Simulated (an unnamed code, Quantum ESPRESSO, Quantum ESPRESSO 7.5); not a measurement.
# 2H-CrSeTe, 1 layer: biaxial strain by an ASE script

How do the band edges of 2H-CrSeTe, 1 layer move against the vacuum when the sheet is stretched?

Program: Quantum ESPRESSO 7.5. Level of theory: plane-wave DFT, PBE, GBRV ultrasoft pseudopotentials (geometry by the unnamed code with PAW datasets; geometry under PBE). Results are calculated unless marked as measured.

### Step 1. The starting structure

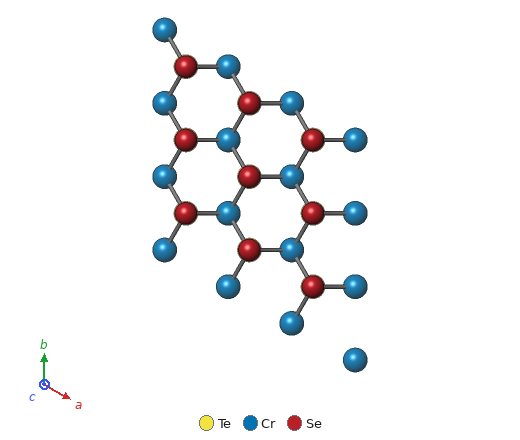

Start, viewed from above; tellurium yellow, chromium blue, selenium red. 3×3×1 cells are drawn. Bonds to atoms that aren't drawn are left out. Some periodic images of atoms are drawn too.

The cell holds 3 atoms: 1 Te, 1 Cr and 1 Se. Cell: a = 3.450 Å, b = 3.450 Å, c = 18.212 Å, α = 90.0°, β = 90.0°, γ = 120.0°. It derives from CrSeTe. Vacuum lies along c.

This sheet is a model structure: its symmetry is held, and its stability is not tested here.

### Step 2. Geometry from the unnamed code

A relaxation in the unnamed code fixes the structure of this slab for the runs on it.

Contents of input.yaml:

```yaml
crystal:
  lattice:
    - [3.45, 0.0, 0.0]
    - [-1.725, 2.9877876431, 0.0]
    - [0.0, 0.0, 18.2116783408]
  atoms:
    - { symbol: Te, position: [0.3333333333, 0.6666666667, 0.4118236584] }
    - { symbol: Cr, position: [0.0, 0.0, 0.5078813401] }
    - { symbol: Se, position: [0.3333333333, 0.6666666667, 0.5881763416] }
kpoints:
  mp_grid: { grid: [12, 12, 1] }
hamiltonian:
  xc: pbe
scf:
  occupations: { method: fermi_dirac, width: 0.05 }
  convergence: { dr2_threshold: 1.0e-08 }
efield:
  axis: 3
  dipole_correction: true
  ramp_position: 0.97
  ramp_width: 0.04
relax:
  f_tol: 0.01
  cell: { fix: [c, alpha, beta] }
output:
  write_potential: true
  write_density: true
  volumetric_format: npy
```

Launch:

```bash
$ dft run input.yaml --threads 4 --pin off --max-ram 8192MiB --backend cpu --events-out ev --progress --plain --runs-dir out
```

Numbers of over 12 decimals in the logs are rounded to 6 here.

Log:

```text
Warning: relax.cell: scf.convergence.dr2_threshold = 1e-8 eV is looser than the 3e-10 eV advised for a relaxation that steers and ends on the stress (1e-10 eV for each atom of the cell: 3). What an SCF threshold leaves in a stress goes as its square root, and in the free energy as the threshold itself, and one threshold admits the most on a small cell: [figures from the program's tests cut] Set scf.convergence.dr2_threshold to 3e-10 eV or tighter. The threshold is an SCF's pass mark: one that does not reach it within its budget of iterations ends unconverged, or closes short of it on a stop that the run arms, and scf.convergence.dr2_threshold's page says what that costs each kind of run
Engine: dft, aarch64-unknown-linux-gnu
Pseudopotentials: kind: paw
Pseudopotential: Te, paw, valence charge 16, recommended cutoff 420 eV (normal), Te.paw
Pseudopotential: Cr, paw, valence charge 14, recommended cutoff 420 eV (normal), Cr.paw
Pseudopotential: Se, paw, valence charge 16, recommended cutoff 420 eV (normal), Se.paw
Functional definition: PBE
  parameter kappa = 0.804
  parameter beta = 0.066725
  exchange = pbe_x(kappa = kappa, mu = beta*pi^2/3)
  correlation = pbe_c(beta = beta)
Crystal: 3 atoms, lattice volume = 187.724 Å³
Basis set: ecut = 420 eV, 3637 PW (Γ), exchange–correlation on 48×48×250 points (8 copies of the dense FFT grid, shifted against one another)
Bands: 28, of which v1, the nominal top of the filled ones, is band 23 counted from 1 (22 counted from 0)
Symmetry: 6 space group operations
Space group: P3m1 (ITA 156), of the structure as read, at distance tolerance 5.7e-5 Å
k-points: 19 of 144 (time reversal used)
Non-local potential: Te, projectors of the file, l = 0: 2, l = 1: 2, l = 2: 2, l = 3: 2
Non-local potential: Cr, projectors of the file, l = 0: 3, l = 1: 2, l = 2: 3, l = 3: 1
Non-local potential: Se, projectors of the file, l = 0: 2, l = 1: 2, l = 2: 3, l = 3: 1
PAW form: soft (Blöchl's): semilocal exchange-correlation on the pseudo side does not see the compensation charge
PAW one-centre angular grid: Te, 590 points (default); XC on 64 Gauss nodes
PAW one-centre angular grid: Cr, 590 points (default); XC on 64 Gauss nodes
PAW one-centre angular grid: Se, 590 points (default); XC on 64 Gauss nodes
Initial density: superposition of atomic densities (neutral atoms: chi_scale 0, normalization atom), corrected by the library's trained network
Initial wavefunctions: pseudopotential atomic-orbital guess
Functional: x = pbe(κ = 0.804, μ = 0.219515), c = pbe(β = 0.066725)
SCF iter   1: F=—  HF=-15827.474220 eV  |F-HF|=—  |Δ(HF+E_count)|=         —  Δρ=2.44e-3  dr2=1.05e-2  ethr=1.77e-3  p=-0.033 e·Å  D=-3.22e-2 V/Å  ΔV_dip=0.59 eV  dr2_dipole=7.22e-4  V_vac-E_F(+/−)=5.01/4.42 eV  ⟨swp⟩=9.1  Hψ=2622  notcnv=0
efield: sawtooth ramp at fractional position 0.9700 (set: `efield.ramp_position`, or a place that a band, a saddle search or an elastic batch's reference lends), width 0.0400; the density the first Hamiltonian is built on has a dipole p = -0.033 e·Å; the dipole correction subtracts the counter field D = -3.22e-2 V/Å, which shifts the + side's vacuum level by +0.59 eV against the − side's; the planar-averaged density in the ramp window peaks in size at 4.4e-5 e/Å³
preconditioner: auto → LDOS  [insulator: Δε(μ)=0.288 eV  Ē_g=6.834 eV  σ=0.050 eV  W_gap=0.89  n_scr=30 (ndim 8)  ℏωp=11.5 eV  f_vac=0.628  D(μ)=0.14/eV (n_scr^D=2)  ε∞_Penn≈3.8  β→1.0]
SCF iter   2: F=—  HF=-15827.480325 eV  |F-HF|=—  |Δ(HF+E_count)|=   6.11e-3  Δρ=2.80e-3  dr2=3.30e-2  ethr=2.29e-5  p=-0.052 e·Å  D=-5.04e-2 V/Å  ΔV_dip=0.92 eV  dr2_dipole=5.59e-4  V_vac-E_F(+/−)=5.35/4.43 eV  ⟨swp⟩=3.8  Hψ=1428  notcnv=0  defer=3
SCF iter   3: F=—  HF=-15827.480995 eV  |F-HF|=—  |Δ(HF+E_count)|=   6.70e-4  Δρ=4.16e-3  dr2=6.17e-2  ethr=2.29e-5  p=-0.050 e·Å  D=-4.82e-2 V/Å  ΔV_dip=0.88 eV  dr2_dipole=2.63e-3  V_vac-E_F(+/−)=5.15/4.28 eV  ⟨swp⟩=2.0  Hψ=761  notcnv=0  defer=3
SCF iter   4: F=—  HF=-15827.478371 eV  |F-HF|=—  |Δ(HF+E_count)|=   2.62e-3  Δρ=2.74e-3  dr2=2.59e-2  ethr=2.29e-5  p=-0.047 e·Å  D=-4.55e-2 V/Å  ΔV_dip=0.83 eV  dr2_dipole=6.71e-4  V_vac-E_F(+/−)=5.16/4.34 eV  ⟨swp⟩=1.3  Hψ=534  notcnv=0  defer=3
SCF iter   5: F=—  HF=-15827.476690 eV  |F-HF|=—  |Δ(HF+E_count)|=   1.68e-3  Δρ=5.40e-4  dr2=1.98e-3  ethr=2.29e-5  p=-0.045 e·Å  D=-4.36e-2 V/Å  ΔV_dip=0.79 eV  dr2_dipole=3.16e-4  V_vac-E_F(+/−)=5.19/4.40 eV  ⟨swp⟩=1.9  Hψ=572  notcnv=0  defer=3
SCF iter   6: F=—  HF=-15827.476541 eV  |F-HF|=—  |Δ(HF+E_count)|=   1.48e-4  Δρ=8.81e-5  dr2=2.46e-5  ethr=4.31e-6  p=-0.044 e·Å  D=-4.21e-2 V/Å  ΔV_dip=0.77 eV  dr2_dipole=9.12e-7  V_vac-E_F(+/−)=5.19/4.43 eV  ⟨swp⟩=1.7  Hψ=558  notcnv=0  defer=3
SCF iter   7: F=—  HF=-15827.476535 eV  |F-HF|=—  |Δ(HF+E_count)|=   6.51e-6  Δρ=1.77e-5  dr2=1.08e-6  ethr=5.36e-8  p=-0.044 e·Å  D=-4.21e-2 V/Å  ΔV_dip=0.77 eV  dr2_dipole=1.84e-7  V_vac-E_F(+/−)=5.19/4.43 eV  ⟨swp⟩=2.3  Hψ=706  notcnv=0  defer=3
SCF iter   8: F=—  HF=-15827.476458 eV  |F-HF|=—  |Δ(HF+E_count)|=   7.65e-5  Δρ=1.13e-5  dr2=3.02e-7  ethr=2.34e-9  p=-0.044 e·Å  D=-4.20e-2 V/Å  ΔV_dip=0.76 eV  dr2_dipole=6.42e-9  V_vac-E_F(+/−)=5.19/4.43 eV  ⟨swp⟩=2.3  Hψ=768  notcnv=0  defer=3
SCF iter   9: F=-15827.476458 eV  HF=-15827.476458 eV  |F-HF|=2.14e-8  |Δ(HF+E_count)|=   7.56e-8  Δρ=2.00e-6  dr2=8.80e-9  ethr=2.17e-11  p=-0.044 e·Å  D=-4.20e-2 V/Å  ΔV_dip=0.76 eV  dr2_dipole=5.19e-10  V_vac-E_F(+/−)=5.19/4.43 eV  ⟨swp⟩=8.1  Hψ=3557  notcnv=0
SCF 1 converged in 9 iterations: F = -15827.476458 eV  dr2 = 8.80e-9
  greatest PAW one-centre occupation: 1.000 electrons in one spin orbital (limit 2), on the Cr atom at site 1 (counted from 0), in its partial waves of l = 0
relax step   1: F+E_penalty+E_count = -15827.47645832 eV  Δ(F+E_penalty+E_count) = +0.000e0 eV  max|allowed force component| = 2.330e-1 eV/Å  Δτ_max = 0.0000 Å  P = -0.980 GPa  Ω = 187.724 Å³  fix = [c, alpha, beta]  reactions: c +0.135 GPa  (9 SCF iters, accepted)
Crystal: 3 atoms, lattice volume = 172.425 Å³
Basis set: ecut = 420 eV, 3421 PW (Γ), exchange–correlation on 48×48×250 points (8 copies of the dense FFT grid, shifted against one another)
Initial density: handed on by an earlier stage of this run
Initial wavefunctions: those handed on with the density
iter 1 solved again at ethr=1.58e-4 eV; its pass at ethr=3.10e-3 eV (dr2=7.28e-2 eV) is discarded
[...]
SCF iter  10: F=—  HF=-15827.530479 eV  |F-HF|=—  |Δ(HF+E_count)|=   5.10e-9  Δρ=2.69e-6  dr2=1.61e-8  ethr=3.23e-10  p=-0.041 e·Å  D=-4.16e-2 V/Å  ΔV_dip=0.76 eV  dr2_dipole=1.30e-10  V_vac-E_F(+/−)=5.12/4.36 eV  ⟨swp⟩=2.3  Hψ=743  notcnv=0
SCF iter  11: F=-15827.530479 eV  HF=-15827.530479 eV  |F-HF|=2.64e-9  |Δ(HF+E_count)|=   4.27e-9  Δρ=6.22e-7  dr2=9.15e-10  ethr=2.17e-11  p=-0.041 e·Å  D=-4.16e-2 V/Å  ΔV_dip=0.76 eV  dr2_dipole=1.74e-11  V_vac-E_F(+/−)=5.12/4.36 eV  ⟨swp⟩=8.5  Hψ=3025  notcnv=0
SCF 3 converged in 11 iterations: F = -15827.530479 eV  dr2 = 9.15e-10
relax step   3: F+E_penalty+E_count = -15827.53047862 eV  Δ(F+E_penalty+E_count) = -2.736e-2 eV  max|allowed force component| = 2.832e-1 eV/Å  Δτ_max = 0.0595 Å  P = +0.157 GPa  Ω = 177.564 Å³  energy of the carried Pulay correction = +6.522e-4 eV  fix = [c, alpha, beta]  reactions: c +0.370 GPa  (11 SCF iters, accepted)
[...]
relax step   4: F+E_penalty+E_count = -15827.53369619 eV  Δ(F+E_penalty+E_count) = -3.218e-3 eV  max|allowed force component| = 6.016e-2 eV/Å  Δτ_max = 0.0156 Å  P = -0.048 GPa  Ω = 177.338 Å³  energy of the carried Pulay correction = +6.671e-4 eV  fix = [c, alpha, beta]  reactions: c -0.051 GPa  (9 SCF iters, accepted)
[...]
relax step   5: F+E_penalty+E_count = -15827.53384079 eV  Δ(F+E_penalty+E_count) = -1.446e-4 eV  max|allowed force component| = 5.954e-3 eV/Å  Δτ_max = 0.0019 Å  P = -0.006 GPa  Ω = 177.165 Å³  energy of the carried Pulay correction = +6.785e-4 eV  fix = [c, alpha, beta]  reactions: c -0.008 GPa  (7 SCF iters, accepted)
Initial wavefunctions: pseudopotential atomic-orbital guess (no wavefunctions were taken with the density)
iter 1 solved again at ethr=1.94e-6 eV; its pass at ethr=3.10e-3 eV (dr2=8.93e-4 eV) is discarded
SCF iter   1: F=—  HF=-15827.533294 eV  |F-HF|=—  |Δ(HF+E_count)|=         —  Δρ=3.16e-5  dr2=2.56e-7  ethr=1.94e-6  p=-0.043 e·Å  D=-4.38e-2 V/Å  ΔV_dip=0.80 eV  dr2_dipole=5.42e-11  V_vac-E_F(+/−)=5.11/4.31 eV  ⟨swp⟩=3.1  Hψ=3929  notcnv=0
efield: sawtooth ramp at fractional position 0.9700 (set: `efield.ramp_position`, or a place that a band, a saddle search or an elastic batch's reference lends), width 0.0400; the density the first Hamiltonian is built on has a dipole p = -0.043 e·Å; the dipole correction subtracts the counter field D = -4.38e-2 V/Å, which shifts the + side's vacuum level by +0.80 eV against the − side's; the planar-averaged density in the ramp window peaks in size at 1.7e-5 e/Å³
eigensolver tolerance schedule: the retry pair's looser diagonalisation over-reported the residual by 3491.31 of it (diagonalisation noise at an unbounded share of the residual, at the tolerance the schedule requests for it); recorded, not acted on — ethr = c·dr2/N_el stays at c = 1.0e-1
preconditioner: auto → Resta (q_TF=auto, 2.179 Å⁻¹)  ε∞=3.9  [insulator: Δε(μ)=0.624 eV  Ē_g=7.000 eV  σ=0.050 eV  W_gap=1.00  n_scr=18 (ndim 8)  ℏωp=11.8 eV  f_vac=0.624  D(μ)=0.01/eV (n_scr^D=0)  ε∞_Penn≈3.9  vacuum switching on, ρ_ref=3.6e-3 e/Å³]
SCF iter   2: F=—  HF=-15827.533182 eV  |F-HF|=—  |Δ(HF+E_count)|=   1.12e-4  Δρ=1.95e-5  dr2=3.11e-7  ethr=5.56e-10  p=-0.043 e·Å  D=-4.38e-2 V/Å  ΔV_dip=0.80 eV  dr2_dipole=1.67e-9  V_vac-E_F(+/−)=5.11/4.31 eV  ⟨swp⟩=3.5  Hψ=1165  notcnv=0
SCF iter   3: F=—  HF=-15827.533183 eV  |F-HF|=—  |Δ(HF+E_count)|=   3.61e-7  Δρ=3.07e-5  dr2=2.59e-6  ethr=5.56e-10  p=-0.043 e·Å  D=-4.38e-2 V/Å  ΔV_dip=0.80 eV  dr2_dipole=2.58e-8  V_vac-E_F(+/−)=5.11/4.31 eV  ⟨swp⟩=2.0  Hψ=858  notcnv=0  recentre
SCF iter   4: F=—  HF=-15827.533182 eV  |F-HF|=—  |Δ(HF+E_count)|=   1.75e-7  Δρ=7.43e-6  dr2=7.63e-8  ethr=5.56e-10  p=-0.043 e·Å  D=-4.38e-2 V/Å  ΔV_dip=0.80 eV  dr2_dipole=5.01e-13  V_vac-E_F(+/−)=5.11/4.31 eV  ⟨swp⟩=2.0  Hψ=856  notcnv=0
SCF iter   5: F=-15827.533182 eV  HF=-15827.533182 eV  |F-HF|=5.26e-9  |Δ(HF+E_count)|=   1.23e-8  Δρ=1.16e-6  dr2=5.13e-9  ethr=2.17e-11  p=-0.043 e·Å  D=-4.38e-2 V/Å  ΔV_dip=0.80 eV  dr2_dipole=1.19e-9  V_vac-E_F(+/−)=5.11/4.31 eV  ⟨swp⟩=9.8  Hψ=3629  notcnv=0
SCF 6 converged in 5 iterations: F = -15827.533182 eV  dr2 = 5.13e-9
relax step   6: F+E_penalty+E_count = -15827.53318245 eV  Δ(F+E_penalty+E_count) = +6.583e-4 eV  max|allowed force component| = 5.759e-3 eV/Å  Δτ_max = 0.0000 Å  P = -0.006 GPa  Ω = 177.165 Å³  fix = [c, alpha, beta]  reactions: c -0.007 GPa  stress off target by 4.73e-3 GPa on what of the cell is left free  SCF on the basis re-selected at this cell (its energy is not comparable with the rows above)  (5 SCF iters)
basis re-selected at this cell: Δ(F+E_penalty+E_count) = +6.583e-4 eV, ΔP = +0.001 GPa vs the last step (what re-selecting the basis moved, of the pressure what is left beyond the Pulay correction that the steps carried, after the strain that the cell walked since its last selection, with what the two solves' SCF thresholds leave and, on support functions, any second-order correction that the steps lacked; it is no m [...]
SCF converged after 5 iterations
Free energy (F): -15827.533182 eV
Harris-Foulkes:  -15827.533182 eV  (|F-HF|=5.26e-9)
Internal energy: -15827.533021 eV  (E = F + TS)
E sigma→0 (E₀):  -15827.533102 eV
Entropy (-TS):   -0.000161 eV (-0.054 meV/atom)
Fermi energy:    1.247987 eV
Dipole field:    D = -0.043746 V/Å  (p = -0.042831 e·Å, saw-weighted, corrected)
Work function:   Φ+ = 5.1086 eV   Φ− = 4.3119 eV
Levels:          The Fermi level and band energies are counted from a zero that moves with the ramp; work functions are not
--- Per-component energies (eV) ---
  E_band       = -1280.579854
  E_kinetic    = 643.621670
  E_local      = -36088.589480  (includes V_loc(G=0)·N_el)
  E_nonlocal   = -825.821912
  E_hartree    = 17886.488830
  E_xc         = -368.467338
  E_vxc        = -380.891267  (∫ρ·V_xc dr)
  E_paw        = -7769.802385  (= ΣΔE_a)
  E_vpaw       = -402.332952  (= ΣTr[D̂ρ^β])
  E_aug_tail   = -0.000371  (compensation charges beyond the density's cutoff)
  E_efield     = 0.000937  (sawtooth field / dipole correction)
  E_vefield    = 0.456874  (∫n·V_field dr)
  E_ewald      = 10695.037028
  E_smearing   = -0.000161  (= −TS)
  E_closure    = 0.000000  (closes the sum)
  Σ components = -15827.533182   (vs F -15827.533182, Δ=0.00e0)
--- Forces (eV/Å), atoms counted from 1 ---
  atom   1  Te    -0.00000000    -0.00000000    -0.00012058
  atom   2  Cr     0.00000000     0.00000000     0.00575611
  atom   3  Se     0.00000000     0.00000000    -0.00564454
  max |Σ_I F_I| component: 9.00e-6 eV/Å
--- Stress (GPa, compression-positive) ---
       -0.004734       0.000000       0.000000
        0.000000      -0.004734       0.000000
        0.000000       0.000000      -0.007425
  P = ⅓ Tr σ = -0.0056 GPa (-0.056 kbar)
--- Band table (eV; the first three rows and the last of 19) ---
  k-point 0: bands = [... 19 lower, -0.6698, 0.2737, 0.2737, 0.9084, 3.5252, 3.5252, 4.4442, 4.4442, ... 1 higher]
  k-point 1: bands = [... 19 lower, -0.6454, 0.1744, 0.1978, 0.9022, 3.1681, 3.4665, 3.7683, 4.2837, ... 1 higher]
  k-point 2: bands = [... 19 lower, -0.6181, -0.1452, 0.0515, 0.7946, 2.5956, 2.7754, 3.1837, 4.0548, ... 1 higher]
  k-point 18: bands = [... 19 lower, -2.3726, -2.1632, -0.4811, 0.8817, 1.5320, 2.3559, 2.5454, 3.9738, ... 1 higher]
--- Relaxed structure (5 steps of the walk, 5 accepted, 1 SCFs on fresh bases) ---
  F+E_penalty+E_count = -15827.53318245 eV   max|allowed force component| = 5.759e-3 eV/Å   (the final SCF, on the basis selected at the relaxed cell)
  cell:  # Å, volume = 177.1655 Å³
    - [3.351578, 0, 0]
    - [-1.675789, 2.902551, 0]
    - [0, 0, 18.2116783408]
  atoms:
    - { symbol: Te, position: [0.333333, 0.666667, 0.410211] }
    - { symbol: Cr, position: [0, -2.8783559898885975e-17, 0.507493] }
    - { symbol: Se, position: [0.333333, 0.666667, 0.590178] }
```

Run time: 11 s. Hardware: 4 threads of Arm Neoverse V2, shared host; peak memory 0.53 GiB; 43 s of CPU time.

The steps of the relaxation:

| step | energy less that of the first step (eV) | largest force component (eV/Å) | pressure (GPa) | volume (Å³) |
| --- | --- | --- | --- | --- |
| 1 | 0.0000 | 0.2330 | -0.98 | 187.72 |
| 2 | -0.0267 | 0.6256 | -0.14 | 172.42 |
| 3 | -0.0540 | 0.2832 | 0.16 | 177.56 |
| 4 | -0.0572 | 0.0602 | -0.05 | 177.34 |
| 5 | -0.0574 | 0.0060 | -0.01 | 177.17 |
| 6* | -0.0567 | 0.0058 | -0.01 | 177.17 |

Relaxation steps marked * repeat the geometry before them on a plane-wave basis chosen anew for their cell, so energy and pressure can jump there.

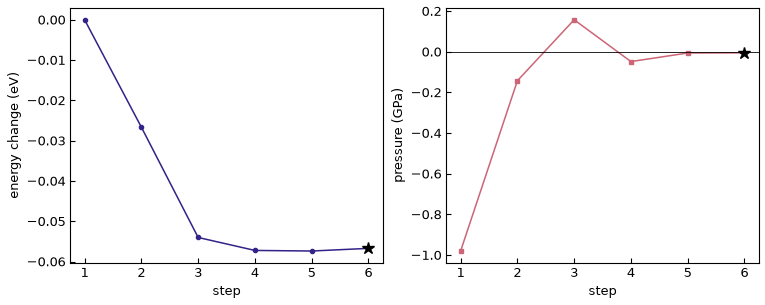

Energy and pressure along the relaxation. Stars mark steps on a basis chosen anew.

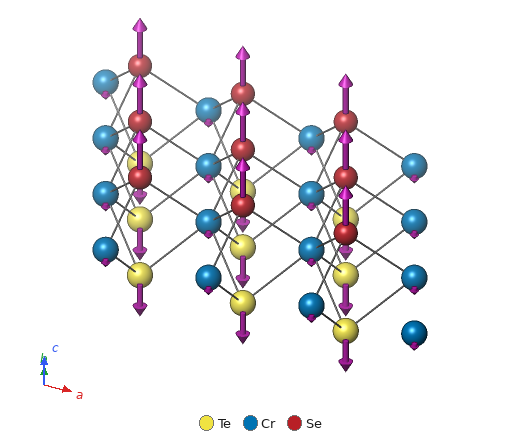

Displacements in the relaxation, exaggerated, measured against the changing cell; the longest in the cell stands for 0.04 Å. Bonds to atoms that aren't drawn are left out. 3×3×1 cells are drawn. Some periodic images of atoms are drawn too.

| cell as run | before | after | change |
| --- | --- | --- | --- |
| a (Å) | 3.450 | 3.352 | -2.9 % |
| b (Å) | 3.450 | 3.352 | -2.9 % |

The atoms that moved most (Å, along periodic axes as changes of fractional coordinates times the final cell, across vacuum about the mean position):

| atom | dx | dy | dz | length |
| --- | --- | --- | --- | --- |
| Se3 | 0.000 | 0.000 | 0.036 | 0.036 |
| Te1 | 0.000 | 0.000 | -0.029 | 0.029 |
| Cr2 | 0.000 | 0.000 | -0.007 | 0.007 |

Final coordinates:

```cif
data_structure
_symmetry_space_group_name_H-M 'P 1'
_symmetry_Int_Tables_number 1
_cell_length_a 3.3516
_cell_length_b 3.3516
_cell_length_c 18.2117
_cell_angle_alpha 90.000
_cell_angle_beta 90.000
_cell_angle_gamma 120.000
_cell_volume 177.17
loop_
_atom_site_label
_atom_site_type_symbol
_atom_site_fract_x
_atom_site_fract_y
_atom_site_fract_z
_atom_site_occupancy
Te1 Te 0.33333 0.66667 0.41021 1
Cr2 Cr 0.00000 0.00000 0.50749 1
Se3 Se 0.33333 0.66667 0.59018 1
```

Read from the output:

```
free energy                                                      : -15827.5332 eV
energy at zero smearing                                          : -15827.5331 eV
Fermi energy                                                     : 1.248 eV
gap by band count                                                : 0.6236 eV
symmetry operations                                              : 6
dipole along the normal                                          : -0.04283 e·Å
vacuum level at the upper face over a Fermi level inside the gap : 5.109 eV
vacuum level at the lower face over a Fermi level inside the gap : 4.312 eV
```

(Continued in part 2 of 2.)

[Logs are printed without paths, hosts, clocks, repeated set-up lines and the standing remarks that a program may print on its own settings, such as how far it seeks lower states.]

[Hosts, paths, dates, database ids (printed as entryN), source tags and the programs' standing remarks are cut or masked in the printed files.]

[Maps of the electrostatic potential energy from the unnamed code leave out the sawtooth potential of an applied field or a dipole correction, so their vacuum need not be flat; planar profiles and work functions include it.]
